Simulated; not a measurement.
# C3H10Sn: molecular dynamics

Aim: follow the molecule's vibrations and see whether its bonds hold. The start is relaxed first. Runs: 100 steps of 0.5 fs at constant energy, with velocities drawn for 1500 K; 100 steps of 0.5 fs under a Nosé-Hoover thermostat at 1500 K; 100 steps of 0.25 fs under a Langevin thermostat at 100 K. SMILES of the start: [CH3][SnH]([CH3])[CH3].

Program: an electronic-structure code. Level of theory: RKS PBE-D4/def2-SVP. These are calculated values, not measurements.

## (1) The system as given

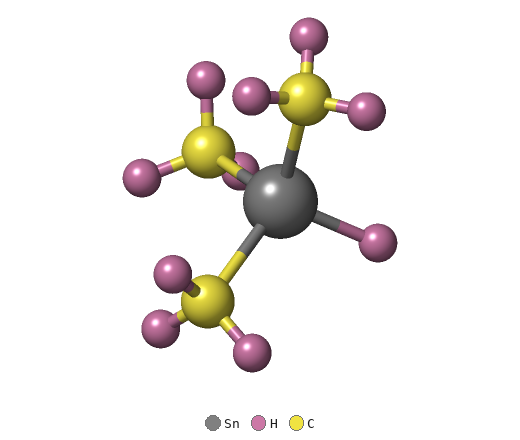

The starting structure, seen from a free direction (tin grey, hydrogen pink, carbon yellow).

Coordinates:

```xyz
14

Sn    0.0000    0.0000    0.0000
H     0.0000    0.0000    1.7400
C     2.0274    0.0000   -0.7160
H     2.3751   -1.0463   -0.8441
H     2.0760    0.5276   -1.6913
H     2.6794    0.5187    0.0175
C    -1.0126    1.7544   -0.7160
H    -2.0653    1.5008   -0.9603
H    -0.9943    2.5391    0.0690
H    -0.5023    2.1310   -1.6269
C    -1.0126   -1.7544   -0.7160
H    -1.5123   -2.2661    0.1329
H    -1.7727   -1.4617   -1.4701
H    -0.2768   -2.4431   -1.1811
```

## (2) Relaxing the start

File input.yaml:

```yaml
crystal:
  periodic: [false, false, false]
  atoms:
    - { symbol: Sn, position_ang: [0.0, 0.0, 0.0] }
    - { symbol: H, position_ang: [0.0, 0.0, 1.74] }
    - { symbol: C, position_ang: [2.0274, 0.0, -0.716] }
    - { symbol: H, position_ang: [2.3751, -1.0463, -0.8441] }
    - { symbol: H, position_ang: [2.076, 0.5276, -1.6913] }
    - { symbol: H, position_ang: [2.6794, 0.5187, 0.0175] }
    - { symbol: C, position_ang: [-1.0126, 1.7544, -0.716] }
    - { symbol: H, position_ang: [-2.0653, 1.5008, -0.9603] }
    - { symbol: H, position_ang: [-0.9943, 2.5391, 0.069] }
    - { symbol: H, position_ang: [-0.5023, 2.131, -1.6269] }
    - { symbol: C, position_ang: [-1.0126, -1.7544, -0.716] }
    - { symbol: H, position_ang: [-1.5123, -2.2661, 0.1329] }
    - { symbol: H, position_ang: [-1.7727, -1.4617, -1.4701] }
    - { symbol: H, position_ang: [-0.2768, -2.4431, -1.1811] }
basis:
  gaussian: { orbitals: def2-SVP }
hamiltonian:
  xc: pbe
  dispersion: d4
relax:
  f_tol: 0.02
  max_steps: 40
output:
  orbitals: {}
```

On the command line:

```console
dft run input.yaml --threads 2 --pin off --max-ram 3072MiB --backend cpu --events-out ev --progress --plain --runs-dir out
```

The log of the run, shortened:

```text
Warning: RAYON_NUM_THREADS=2 ignored (pool sized by the plan → 2); use --threads N
[...]
Functional definition: PBE
[...]
1345 factors; their error is unknown
[...]
mean field -9097.70967233 eV, -334.3346638089 hartree, gradient 3.0e-5 eV, S^2 0.000000; 0 other end points of the search recorded, 0 dependent functions left out
[...]
reference -9097.70971448 eV, -334.3346653580 hartree; 25, 25 occupied and 93, 93 virtual orbitals, 1345 factors
relax step   1: F+E_penalty+E_count = -9097.96881101 eV  Δ(F+E_penalty+E_count) = +0.000e0 eV  max|allowed force component| = 3.197e-1 eV/Å  Δτ_max = 0.0000 Å  (26 SCF iters, accepted)
[...]
relax step   7: F+E_penalty+E_count = -9098.01780743 eV  Δ(F+E_penalty+E_count) = -1.587e-3 eV  max|allowed force component| = 2.127e-1 eV/Å  Δτ_max = 0.0975 Å  (25 SCF iters, accepted)
[...]
relax step   9: F+E_penalty+E_count = -9098.02747318 eV  Δ(F+E_penalty+E_count) = -5.253e-3 eV  max|allowed force component| = 6.578e-2 eV/Å  Δτ_max = 0.0487 Å  (26 SCF iters, accepted)
[...]
relax step  10: F+E_penalty+E_count = -9098.03094031 eV  Δ(F+E_penalty+E_count) = -3.467e-3 eV  max|allowed force component| = 8.341e-3 eV/Å  Δτ_max = 0.0873 Å  (26 SCF iters, accepted)
[...]
relax step  11: F+E_penalty+E_count = -9098.02210196 eV  Δ(F+E_penalty+E_count) = +8.838e-3 eV  max|allowed force component| = 4.951e-1 eV/Å  Δτ_max = 0.1954 Å  (26 SCF iters, rejected (line search))
[...]
1345 factors; their error is unknown
```

## (3) The output, continued: start relaxed

The log, continued:

```text
mean field -9097.77697655 eV, -334.3371371934 hartree, gradient 2.0e-5 eV, S^2 0.000000; 0 other end points of the search recorded, 0 dependent functions left out
the calculation of the forces begins
reference -9097.77701921 eV, -334.3371387611 hartree; 25, 25 occupied and 93, 93 virtual orbitals, 1345 factors
relax step  12: F+E_penalty+E_count = -9098.03253790 eV  Δ(F+E_penalty+E_count) = -1.598e-3 eV  max|allowed force component| = 1.280e-1 eV/Å  Δτ_max = 0.0953 Å  (26 SCF iters, accepted)
these checks for a lower state are left out or cut short: starts, cluster_reference, orbital_swaps, neighbouring_geometries, increment
1345 factors; their error is unknown
mean field evaluation 96: about -9097.7854 eV, gradient 2.6e0 eV
mean field -9097.77797386 eV, -334.3371738441 hartree, gradient 2.2e-5 eV, S^2 0.000000; 0 other end points of the search recorded, 0 dependent functions left out
the calculation of the forces begins
reference -9097.77801657 eV, -334.3371754134 hartree; 25, 25 occupied and 93, 93 virtual orbitals, 1345 factors
relax step  13: F+E_penalty+E_count = -9098.03315103 eV  Δ(F+E_penalty+E_count) = -6.131e-4 eV  max|allowed force component| = 1.595e-1 eV/Å  Δτ_max = 0.0756 Å  (25 SCF iters, accepted)
these checks for a lower state are left out or cut short: starts, cluster_reference, orbital_swaps, neighbouring_geometries, increment
1345 factors; their error is unknown
mean field -9097.78013272 eV, -334.3372531806 hartree, gradient 2.1e-5 eV, S^2 0.000000; 0 other end points of the search recorded, 0 dependent functions left out
the calculation of the forces begins
reference -9097.78017542 eV, -334.3372547497 hartree; 25, 25 occupied and 93, 93 virtual orbitals, 1345 factors
relax step  14: F+E_penalty+E_count = -9098.03548972 eV  Δ(F+E_penalty+E_count) = -2.339e-3 eV  max|allowed force component| = 7.918e-2 eV/Å  Δτ_max = 0.0358 Å  (27 SCF iters, accepted)
these checks for a lower state are left out or cut short: starts, cluster_reference, orbital_swaps, neighbouring_geometries, increment
1345 factors; their error is unknown
mean field -9097.78091981 eV, -334.3372821056 hartree, gradient 2.1e-5 eV, S^2 0.000000; 0 other end points of the search recorded, 0 dependent functions left out
the calculation of the forces begins
reference -9097.78096249 eV, -334.3372836742 hartree; 25, 25 occupied and 93, 93 virtual orbitals, 1345 factors
relax step  15: F+E_penalty+E_count = -9098.03630704 eV  Δ(F+E_penalty+E_count) = -8.173e-4 eV  max|allowed force component| = 3.345e-3 eV/Å  Δτ_max = 0.0363 Å  (26 SCF iters, accepted)
these checks for a lower state are left out or cut short: starts, cluster_reference, orbital_swaps, neighbouring_geometries, increment
1345 factors; their error is unknown
mean field -9097.78143074 eV, -334.3373008819 hartree, gradient 2.1e-5 eV, S^2 0.000000; 0 other end points of the search recorded, 0 dependent functions left out
the calculation of the forces begins
reference -9097.78147337 eV, -334.3373024486 hartree; 25, 25 occupied and 93, 93 virtual orbitals, 1345 factors
relax step  16: F+E_penalty+E_count = -9098.03684797 eV  Δ(F+E_penalty+E_count) = -5.409e-4 eV  max|allowed force component| = 2.827e-2 eV/Å  Δτ_max = 0.0623 Å  (25 SCF iters, accepted)
these checks for a lower state are left out or cut short: starts, cluster_reference, orbital_swaps, neighbouring_geometries, increment
1345 factors; their error is unknown
mean field evaluation 128: about -9097.7813 eV, gradient 7.1e-4 eV
mean field -9097.78126395 eV, -334.3372947525 hartree, gradient 2.1e-5 eV, S^2 0.000000; 0 other end points of the search recorded, 0 dependent functions left out
the calculation of the forces begins
reference -9097.78130652 eV, -334.3372963168 hartree; 25, 25 occupied and 93, 93 virtual orbitals, 1345 factors
relax step  17: F+E_penalty+E_count = -9098.03675014 eV  Δ(F+E_penalty+E_count) = +9.783e-5 eV  max|allowed force component| = 8.310e-2 eV/Å  Δτ_max = 0.0713 Å  (26 SCF iters, rejected (line search))
these checks for a lower state are left out or cut short: starts, cluster_reference, orbital_swaps, neighbouring_geometries, increment
1345 factors; their error is unknown
mean field -9097.78070301 eV, -334.3372741382 hartree, gradient 2.1e-5 eV, S^2 0.000000; 0 other end points of the search recorded, 0 dependent functions left out
the calculation of the forces begins
reference -9097.78074565 eV, -334.3372757053 hartree; 25, 25 occupied and 93, 93 virtual orbitals, 1345 factors
relax step  18: F+E_penalty+E_count = -9098.03590000 eV  Δ(F+E_penalty+E_count) = +9.480e-4 eV  max|allowed force component| = 1.150e-1 eV/Å  Δτ_max = 0.0231 Å  (28 SCF iters, rejected (line search))
these checks for a lower state are left out or cut short: starts, cluster_reference, orbital_swaps, neighbouring_geometries, increment
1345 factors; their error is unknown
mean field -9097.78154079 eV, -334.3373049261 hartree, gradient 2.1e-5 eV, S^2 0.000000; 0 other end points of the search recorded, 0 dependent functions left out
the calculation of the forces begins
reference -9097.78158341 eV, -334.3373064924 hartree; 25, 25 occupied and 93, 93 virtual orbitals, 1345 factors
relax step  19: F+E_penalty+E_count = -9098.03694900 eV  Δ(F+E_penalty+E_count) = -1.010e-4 eV  max|allowed force component| = 5.385e-3 eV/Å  Δτ_max = 0.0116 Å  (29 SCF iters, accepted)
1345 factors; their error is unknown
mean field evaluation 160: about -9097.7815 eV, gradient 8.4e-4 eV
mean field -9097.78154079 eV, -334.3373049260 hartree, gradient 2.1e-5 eV, S^2 0.000000; 1 other end points of the search recorded, 0 dependent functions left out
the calculation of the forces begins
reference -9097.78158341 eV, -334.3373064924 hartree; 25, 25 occupied and 93, 93 virtual orbitals, 1345 factors
Total energy: -9098.03699162 eV, -334.3466925710 hartree
Atom 0 at     0.007419    -0.047784     0.006327 Å, force     0.000108     0.000235     0.000872 eV/Å
Atom 1 at     0.028510    -0.192612     1.740949 Å, force     0.000024     0.000068    -0.000154 eV/Å
Atom 2 at     2.050792     0.044039    -0.734415 Å, force     0.000273     0.000153     0.000229 eV/Å
Atom 3 at     2.599835    -0.877661    -0.460408 Å, force    -0.000302     0.000521    -0.000255 eV/Å
Atom 4 at     2.046593     0.142655    -1.837540 Å, force     0.000193    -0.000090    -0.000178 eV/Å
Atom 5 at     2.577906     0.915510    -0.300005 Å, force    -0.000361    -0.000131    -0.000611 eV/Å
Atom 6 at    -1.052971     1.766828    -0.555263 Å, force     0.000059     0.000974     0.000102 eV/Å
Atom 7 at    -2.100082     1.726531    -0.197522 Å, force     0.001090    -0.000095     0.000308 eV/Å
Atom 8 at    -0.558652     2.653232    -0.112555 Å, force    -0.000398    -0.000869    -0.000695 eV/Å
Atom 9 at    -1.056081     1.873122    -1.657743 Å, force    -0.000651    -0.000051     0.001327 eV/Å
Atom 10 at    -1.001245    -1.774703    -0.849718 Å, force    -0.003219    -0.002350    -0.000781 eV/Å
Atom 11 at    -2.025352    -1.864317    -0.437931 Å, force     0.005385     0.000837    -0.003986 eV/Å
Atom 12 at    -1.066970    -1.663954    -1.949881 Å, force     0.001307    -0.002359     0.004267 eV/Å
Atom 13 at    -0.440702    -2.700886    -0.616695 Å, force    -0.003508     0.003155    -0.000446 eV/Å
Dipole moment:    -0.001744     0.011164    -0.130885 e Å
```

It took 43 s on 2 threads of Arm Neoverse V1, shared host; peak memory 0.16 GiB.

Step by step:

| step | energy from step 1 (eV) | largest force component (eV/Å) |
| --- | --- | --- |
| 1 | 0.0000 | 0.3197 |
| 2 | -0.0257 | 0.1275 |
| 3 | -0.0336 | 0.1123 |
| 4 | -0.0422 | 0.0133 |
| 5x | 0.0020 | 0.7231 |
| 6 | -0.0474 | 0.0562 |
| 7 | -0.0490 | 0.2127 |
| 8 | -0.0534 | 0.2000 |
| 9 | -0.0587 | 0.0658 |
| 10 | -0.0621 | 0.0083 |
| 11x | -0.0533 | 0.4951 |
| 12 | -0.0637 | 0.1280 |
| 13 | -0.0643 | 0.1595 |
| 14 | -0.0667 | 0.0792 |
| 15 | -0.0675 | 0.0033 |
| 16 | -0.0680 | 0.0283 |
| 17x | -0.0679 | 0.0831 |
| 18x | -0.0671 | 0.1150 |
| 19 | -0.0681 | 0.0054 |

Step 1 is the start. 4 steps were tried and not accepted (marked x).

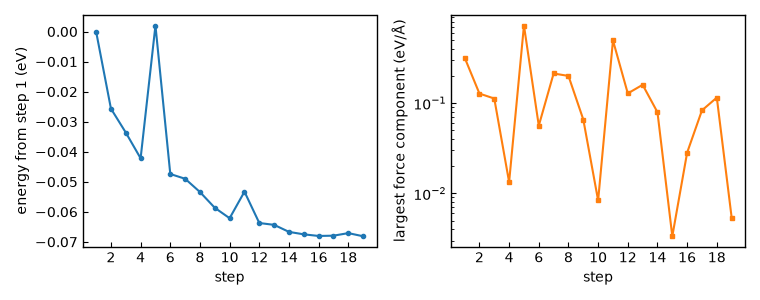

How energy and force went from step to step.

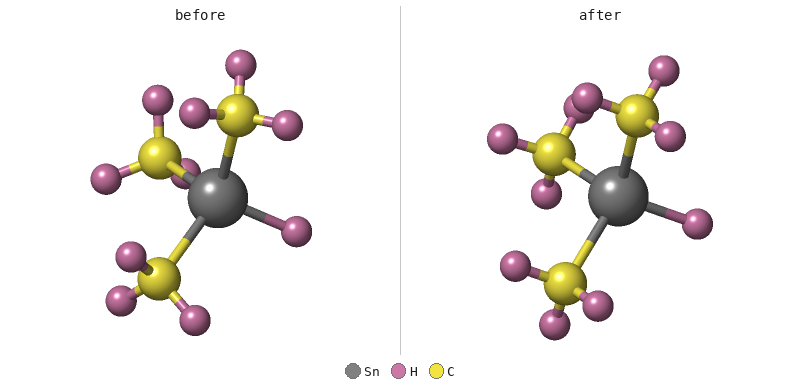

Before and after, at one scale.

After: Bond lengths: Sn1–H2 1.741 Å, Sn1–C3 2.175 Å, C3–H4 1.107 Å, C3–H5 1.108 Å, C3–H6 1.107 Å, Sn1–C7 2.175 Å, C7–H8 1.107 Å, C7–H9 1.107 Å, C7–H10 1.108 Å, Sn1–C11 2.175 Å, C11–H12 1.107 Å, C11–H13 1.108 Å, C11–H14 1.107 Å. Angles (14 of 24 angles, heavy atoms first): C3–Sn1–C7 109.6°, C3–Sn1–C11 109.6°, C7–Sn1–C11 109.5°, H2–Sn1–C3 109.4°, H2–Sn1–C7 109.4°, H2–Sn1–C11 109.4°, Sn1–C3–H4 110.3°, Sn1–C3–H5 109.8°, Sn1–C3–H6 110.3°, Sn1–C7–H8 110.3°, Sn1–C7–H9 110.3°, Sn1–C7–H10 109.8°, Sn1–C11–H12 110.3°, Sn1–C11–H13 109.8°.

## (4) Run 1

100 steps of 0.5 fs at constant energy, with velocities drawn for 1500 K, from the relaxed start.

File input.yaml:

```yaml
crystal:
  periodic: [false, false, false]
  atoms:
    - { symbol: Sn, position_ang: [0.007419, -0.047784, 0.006327] }
    - { symbol: H, position_ang: [0.02851, -0.192612, 1.740949] }
    - { symbol: C, position_ang: [2.050792, 0.044039, -0.734415] }
    - { symbol: H, position_ang: [2.599835, -0.877661, -0.460408] }
    - { symbol: H, position_ang: [2.046593, 0.142655, -1.83754] }
    - { symbol: H, position_ang: [2.577906, 0.91551, -0.300005] }
    - { symbol: C, position_ang: [-1.052971, 1.766828, -0.555263] }
    - { symbol: H, position_ang: [-2.100082, 1.726531, -0.197522] }
    - { symbol: H, position_ang: [-0.558652, 2.653232, -0.112555] }
    - { symbol: H, position_ang: [-1.056081, 1.873122, -1.657743] }
    - { symbol: C, position_ang: [-1.001245, -1.774703, -0.849718] }
    - { symbol: H, position_ang: [-2.025352, -1.864317, -0.437931] }
    - { symbol: H, position_ang: [-1.06697, -1.663954, -1.949881] }
    - { symbol: H, position_ang: [-0.440702, -2.700886, -0.616695] }
basis:
  gaussian: { orbitals: def2-SVP }
hamiltonian:
  xc: pbe
  dispersion: d4
md:
  timestep: 0.5
  n_steps: 100
  ensemble: nve
  temperature: 1500.0
  initial_velocities: maxwell_boltzmann
  seed: 842860
```

On the command line:

```console
dft run input.yaml --threads 2 --pin off --max-ram 3072MiB --backend cpu --events-out ev --progress --plain --runs-dir out
```

The log of the run, shortened:

```text
Warning: RAYON_NUM_THREADS=2 ignored (pool sized by the plan → 2); use --threads N
[...]
[... 1 set-up line as earlier in the session ...]
[...]
1345 factors; their error is unknown
[...]
mean field -9097.78154510 eV, -334.3373050846 hartree, gradient 2.2e-5 eV, S^2 0.000000; 0 other end points of the search recorded, 0 dependent functions left out
[...]
reference -9097.78158760 eV, -334.3373066463 hartree; 25, 25 occupied and 93, 93 virtual orbitals, 1345 factors
[...]
md step    36: t =    18.00 fs  T =   791.5 K  F+E_penalty+E_count = -9096.92824453 eV  E_kin = 1.227673 eV  conserved = -9095.70057157 eV  (28 SCF iters, 3 dispersion substeps)
[...]
md step    47: t =    23.50 fs  T =  1007.0 K  F+E_penalty+E_count = -9097.26651680 eV  E_kin = 1.562037 eV  conserved = -9095.70448005 eV  (28 SCF iters, 3 dispersion substeps)
md step    48: t =    24.00 fs  T =   934.5 K  F+E_penalty+E_count = -9097.15033405 eV  E_kin = 1.449596 eV  conserved = -9095.70073828 eV  (27 SCF iters, 3 dispersion substeps)
```

## (5) More of the same log: dynamics from the start

The log, continued, shortened:

```text
md step    49: t =    24.50 fs  T =   889.3 K  F+E_penalty+E_count = -9097.07637515 eV  E_kin = 1.379372 eV  conserved = -9095.69700336 eV  (28 SCF iters, 3 dispersion substeps)
[...]
md step    62: t =    31.00 fs  T =   711.5 K  F+E_penalty+E_count = -9096.80367406 eV  E_kin = 1.103666 eV  conserved = -9095.70000842 eV  (30 SCF iters, 3 dispersion substeps)
[...]
Atom 10 at    -1.096261    -1.930013    -0.671981 Å, force     1.606492     0.619513     0.808511 eV/Å
Atom 11 at    -1.489484    -2.353010     0.300741 Å, force     0.275481     0.244978    -0.851081 eV/Å
Atom 12 at    -1.852265    -1.701190    -1.411619 Å, force    -0.668435    -0.023930    -0.452589 eV/Å
Atom 13 at    -0.257321    -2.524249    -1.123915 Å, force    -0.633992    -0.108479     0.279000 eV/Å
Dipole moment:     0.069863     0.214046    -0.291008 e Å
```

It took 3.7 min on 2 threads of Arm Neoverse V1, shared host; peak memory 0.15 GiB.

## (6) What the atoms did

The trajectory, every 8 steps (energies from step 0):

| time (fs) | T (K) | potential energy change (meV/atom) | total energy change (meV/atom) |
| --- | --- | --- | --- |
| 0.0 | 1500 | 0.0 | 0.00 |
| 4.0 | 1133 | 41.0 | 0.30 |
| 8.0 | 750 | 83.9 | 0.84 |
| 12.0 | 861 | 71.0 | 0.24 |
| 16.0 | 953 | 60.8 | 0.22 |
| 20.0 | 817 | 76.4 | 0.72 |
| 24.0 | 935 | 63.3 | 0.68 |
| 28.0 | 1103 | 44.4 | 0.37 |
| 32.0 | 785 | 79.8 | 0.54 |
| 36.0 | 591 | 101.8 | 1.02 |
| 40.0 | 763 | 82.3 | 0.64 |
| 44.0 | 805 | 77.4 | 0.42 |
| 48.0 | 713 | 87.7 | 0.53 |
| 50.0 | 675 | 91.8 | 0.38 |

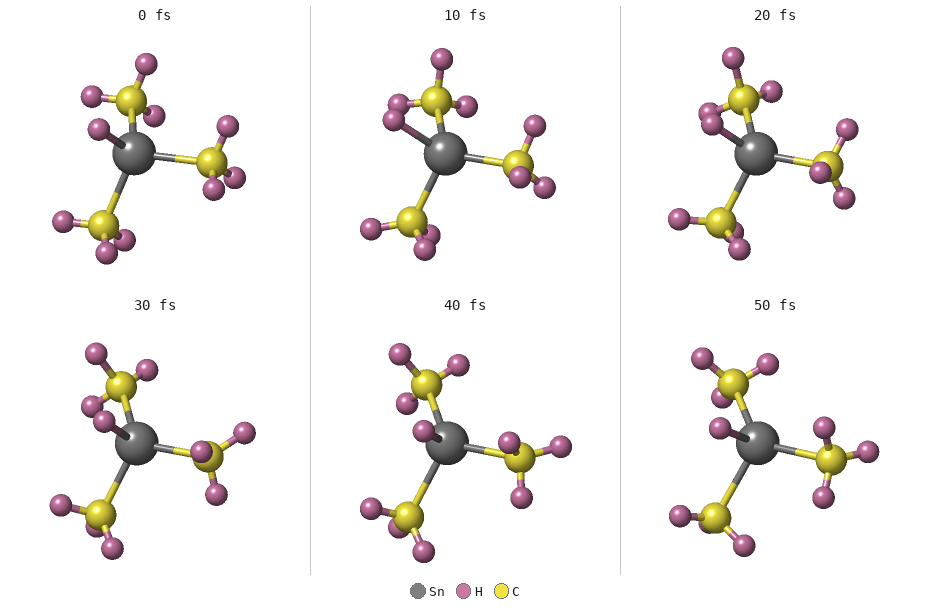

Six frames of the run, seen from a chosen angle. Sticks join atoms within a bonding distance in each frame.

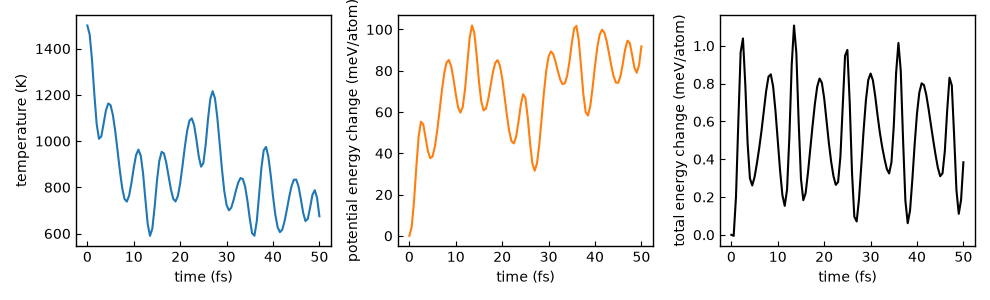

Time series of the run, each on its own scale.

(Part 1 of 3 ends here.)
